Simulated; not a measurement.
# Alloy of MgO and CaO (10 of 32 Mg sites exchanged), 64 atoms, part 2 of 2

PAW. The steps go on from the part before.

**3. Single point with HSE06**

File in.yaml:

```yaml
crystal:
  lattice:
    - [8.831757, 0.000000, 0.000000]
    - [0.000000, 8.831757, 0.000000]
    - [0.000000, 0.000000, 8.831757]
  atoms:
    - { symbol: O, position: [0.237315, 0.003510, 0.985194] }
    - { symbol: O, position: [0.250761, 0.001783, 0.513483] }
    - { symbol: O, position: [0.237864, 0.496988, 0.985194] }
    - { symbol: O, position: [0.260185, 0.498844, 0.513161] }
    - { symbol: O, position: [0.762047, 0.012328, 0.995177] }
    - { symbol: O, position: [0.750239, 0.003402, 0.504468] }
    - { symbol: O, position: [0.760036, 0.487229, 0.995695] }
    - { symbol: O, position: [0.740638, 0.496045, 0.503665] }
    - { symbol: O, position: [0.003220, 0.247706, 0.987369] }
    - { symbol: O, position: [0.002092, 0.239653, 0.511267] }
    - { symbol: O, position: [0.012412, 0.754320, 0.997553] }
    - { symbol: O, position: [0.003944, 0.763210, 0.502386] }
    - { symbol: O, position: [0.497349, 0.249764, 0.993229] }
    - { symbol: O, position: [0.499360, 0.247735, 0.505276] }
    - { symbol: O, position: [0.487181, 0.750170, 0.988897] }
    - { symbol: O, position: [0.497696, 0.753983, 0.511871] }
    - { symbol: O, position: [0.985613, 0.002622, 0.251920] }
    - { symbol: O, position: [0.995775, 0.011734, 0.748699] }
    - { symbol: O, position: [0.985557, 0.498050, 0.238827] }
    - { symbol: O, position: [0.994768, 0.487780, 0.757769] }
    - { symbol: O, position: [0.513350, 0.011391, 0.264704] }
    - { symbol: O, position: [0.502971, 0.004984, 0.739089] }
    - { symbol: O, position: [0.512742, 0.488378, 0.262980] }
    - { symbol: O, position: [0.502745, 0.495049, 0.739808] }
    - { symbol: O, position: [0.263010, 0.250091, 0.251473] }
    - { symbol: O, position: [0.254753, 0.250094, 0.748549] }
    - { symbol: O, position: [0.251937, 0.750104, 0.255338] }
    - { symbol: O, position: [0.261275, 0.750143, 0.747702] }
    - { symbol: O, position: [0.739084, 0.249895, 0.255162] }
    - { symbol: O, position: [0.745297, 0.249810, 0.747039] }
    - { symbol: O, position: [0.747626, 0.749994, 0.264605] }
    - { symbol: O, position: [0.737868, 0.749915, 0.739512] }
    - { symbol: Mg, position: [0.999371, 0.007366, 0.990484] }
    - { symbol: Mg, position: [0.996816, 0.003315, 0.507614] }
    - { symbol: Mg, position: [0.998913, 0.490797, 0.993090] }
    - { symbol: Mg, position: [0.502809, 0.004207, 0.506199] }
    - { symbol: Mg, position: [0.502209, 0.495002, 0.506044] }
    - { symbol: Mg, position: [0.247547, 0.249560, 0.986953] }
    - { symbol: Mg, position: [0.256166, 0.246595, 0.510222] }
    - { symbol: Mg, position: [0.247474, 0.750680, 0.986966] }
    - { symbol: Mg, position: [0.256254, 0.754969, 0.509965] }
    - { symbol: Mg, position: [0.751794, 0.249519, 0.993229] }
    - { symbol: Mg, position: [0.743426, 0.247460, 0.505018] }
    - { symbol: Mg, position: [0.742346, 0.754605, 0.504205] }
    - { symbol: Mg, position: [0.250993, 0.005103, 0.747188] }
    - { symbol: Mg, position: [0.255010, 0.495455, 0.748431] }
    - { symbol: Mg, position: [0.749912, 0.007779, 0.260692] }
    - { symbol: Mg, position: [0.749088, 0.007857, 0.744352] }
    - { symbol: Mg, position: [0.747250, 0.491838, 0.256304] }
    - { symbol: Mg, position: [0.746031, 0.492146, 0.746079] }
    - { symbol: Mg, position: [0.998829, 0.248097, 0.749752] }
    - { symbol: Mg, position: [0.504125, 0.249578, 0.260110] }
    - { symbol: Mg, position: [0.500647, 0.249351, 0.745170] }
    - { symbol: Mg, position: [0.498629, 0.750858, 0.744003] }
    - { symbol: Ca, position: [0.998378, 0.498514, 0.503722] }
    - { symbol: Ca, position: [0.500164, 0.003736, 0.996456] }
    - { symbol: Ca, position: [0.499753, 0.496170, 0.996196] }
    - { symbol: Ca, position: [0.752751, 0.750029, 0.998653] }
    - { symbol: Ca, position: [0.249232, 0.001941, 0.252623] }
    - { symbol: Ca, position: [0.251953, 0.498322, 0.249895] }
    - { symbol: Ca, position: [0.996282, 0.248425, 0.247971] }
    - { symbol: Ca, position: [0.998201, 0.752502, 0.250428] }
    - { symbol: Ca, position: [0.001019, 0.751971, 0.749358] }
    - { symbol: Ca, position: [0.501310, 0.750148, 0.257640] }
kpoints:
  mp_grid: { grid: [1, 1, 1] }
hamiltonian:
  xc: hse06
scf:
  occupations: { method: fermi_dirac, width: 0.01 }
output:
  forces: true
  eigenvalues: true
  populations: true
  eigenstates: { kpoints: [[0, 0, 0]], e_range: [-6.0, 6.0], localisation: true }
```

Only the run's report was kept, not its log:

```tsv
item	value
plane waves	13397
k points	1
bands	320
electrons	512
SCF iterations	15
outer exchange loops	2
free energy (eV)	-78751.2689
E at zero smearing (eV)	-78751.2689
Fermi energy (eV)	9.751
largest force (eV/Å)	0.192 on atom 15
```

It took 3.1 min on 7 threads of Arm Neoverse-V2, shared host; peak memory 4.2 GiB.

Top filled level 6.819 eV, lowest empty level 12.683 eV: 5.86 eV apart at the Γ point alone.

Frontier states and how far they spread:

```tsv
level (eV)	spin	filling	atoms sharing it	main element	its share	largest atom
-0.38	both	2.00	6.5	O	0.90	O25 (0.28)
-0.36	both	2.00	12.1	O	0.91	O31 (0.19)
-0.34	both	2.00	12.5	O	0.91	O12 (0.18)
-0.25	both	2.00	8.0	O	0.91	O13 (0.22)
-0.06	both	2.00	23.4	O	0.94	–
-0.03	both	2.00	24.1	O	0.94	O12 (0.10)
0.00	both	2.00	23.2	O	0.94	O17 (0.11)
5.86	both	0.00	59.4	O	0.48	–
```

On these atoms HSE06 leaves forces up to 0.19 eV/Å (on O15), as they were relaxed at another level of theory (and may have been on other k points).

**4. Single point with r²SCAN**

Edit in.yaml of step 3 so:

```diff
@@ -73,3 +73,3 @@
 hamiltonian:
-  xc: hse06
+  xc: r2scan
 scf:
```

From the report of the run (the log itself wasn't saved):

```tsv
item	value
plane waves	17461
k points	1
bands	320
electrons	512
SCF iterations	8
free energy (eV)	-78896.7435
E at zero smearing (eV)	-78896.7435
Fermi energy (eV)	10.149
largest force (eV/Å)	0.207 on atom 15
```

Run time: 19 s. Hardware: 7 threads of Arm Neoverse-V2, shared host; peak memory 2.7 GiB.

Top filled level 7.662 eV, lowest empty level 12.636 eV: 4.97 eV apart at the Γ point alone.

The states next to the gap (eigenstates.tsv), from the top filled level:

```tsv
level (eV)	spin	filling	atoms sharing it	main element	its share	largest atom
-0.34	both	2.00	19.1	O	0.92	O31 (0.13)
-0.31	both	2.00	20.5	O	0.91	O12 (0.11)
-0.31	both	2.00	7.2	O	0.90	O25 (0.27)
-0.19	both	2.00	6.7	O	0.91	O13 (0.27)
-0.06	both	2.00	14.3	O	0.93	O31 (0.16)
-0.03	both	2.00	14.7	O	0.94	O12 (0.16)
0.00	both	2.00	16.6	O	0.94	O17 (0.15)
4.97	both	0.00	59.6	O	0.48	–
```

The largest force by r²SCAN is 0.21 eV/Å, on O15: the geometry is not this level's minimum.

**5. Results**

This closing draws on all 2 parts. Changes of volume or cell count from the first structure of part 1.

```
             level                     time   k points  top filled to lowest empty (eV)
PBEsol, relaxation     32 s (7 CPU threads)  (½, ½, ½)                             6.05
             HSE06  3.1 min (7 CPU threads)          Γ                             5.86
            r²SCAN     19 s (7 CPU threads)          Γ                             4.97
```

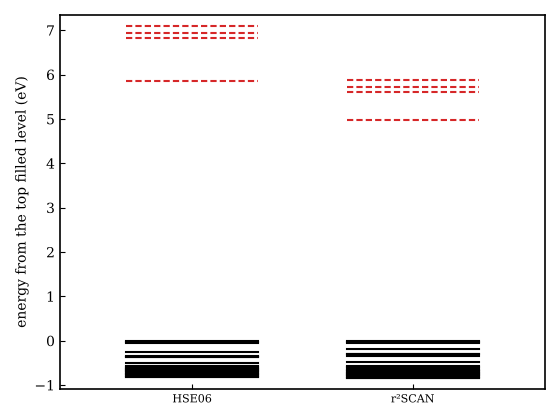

Levels near the gap by HSE06, r²SCAN: filled black, empty red and dashed.

```
     quantity                                                                      value
   relaxation                                           8 recorded steps, 3.87 eV gained
largest shift                                                               0.19 Å (O21)
 relaxed cell  a = 8.832 Å, b = 8.832 Å, c = 8.832 Å, α = 90.00°, β = 90.00°, γ = 90.00°
   mean bonds                                                   Ca–O 2.281, Mg–O 2.177 Å
```

**What this shows.** The relaxation lowers the energy by 3.87 eV; the largest shift is 0.19 Å (O21), while the volume changes by +2.1 %. The mean lengths of the listed bonds run from Mg–O 2.18 Å to Ca–O 2.28 Å. At the same k points, r²SCAN gives a spacing 0.89 eV smaller than the 5.86 eV of HSE06. Rows on different k points differ by sampling as well as by level. The price of HSE06 is about 9.5 times the time of r²SCAN here. With one k point the spacing samples only the states that fold onto it, so it can exceed the gap over the zone.
